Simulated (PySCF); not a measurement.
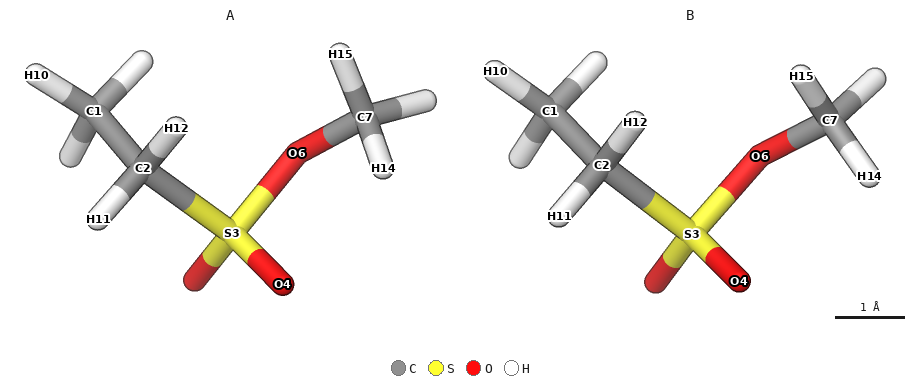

Two geometries of C3H8O3S, drawn at one scale. One is the start of a relaxation, the other its converged end. Style: stick. Shown face on.

These are results of PBE0-D3(BJ)/def2-SVP geometry optimisation, gas phase (PySCF 2.14.0, density-fitted response routines), not measurements. 

Which geometry has the lower energy?

Answer. Structure B is the relaxed one. The start comes from GFN2-xTB. After 11 geometry steps the energy has fallen by 11.6 kJ/mol. Largest force component: 1.3 eV/Å at the start, 0.021 eV/Å at the end. The forces were under the threshold at step 7 (counted from 0), but the run went on from there. The largest move after the best rigid fit is that of an H atom, 0.48 Å. Largest moves by element: H 0.48 Å, O 0.17 Å, C 0.09 Å, S 0.06 Å. Near-neighbour distances that change, for instance: C–S 1.811 → 1.786 Å, O–S 1.423 → 1.445 Å, C–H 1.085 → 1.101 Å, O–S 1.614 → 1.629 Å. Among the angles between lasting bonds that change: C–C–S 107.9° → 112.6°, O–S–O 119.2° → 122.0°, H–C–H 109.9° → 107.4°. Among other motions, groups turn about C–O by about 25°.

Timing: the PBE0-D3(BJ)/def2-SVP geometry optimisation behind this (15 atoms in its input) needed 86 s on one thread (processor not recorded).
